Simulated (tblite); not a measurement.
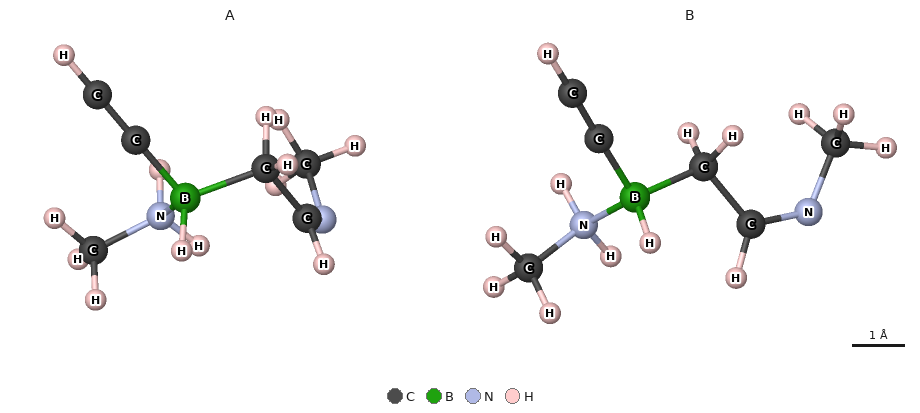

Two geometries of C$_{6}$H$_{13}$BN$_{2}$, drawn at one scale. One is the start of a relaxation, the other its converged end. A ball-and-stick model, seen at a tilt.

Theory: tblite 0.8.0, GFN2-xTB geometry optimisation, gas phase. 

**Which of the two is the end point?**

Structure A is the relaxed one. The energy falls by 13.1 kcal/mol in 245 geometry steps. The largest move after the best rigid fit is that of an H atom, 3.11 Å. Largest moves by element: H 3.11 Å, C 1.50 Å, N 0.73 Å, B 0.49 Å. Some distances before and after: B–N 1.554 → 1.649 Å, B–C 1.611 → 1.659 Å, C–C 1.516 → 1.477 Å, H–N 1.053 → 1.020 Å. Bond angles that change, for instance: C–C–N 122.5° → 131.2°, C–B–H 108.4° → 114.5°, N–C–H 110.3° → 115.9°. Groups turn about C–C by about 80°, C–N by about 60°, B–C by about 25°. The run took 2 s on 1 thread of Arm Neoverse V1, with other jobs on the host.
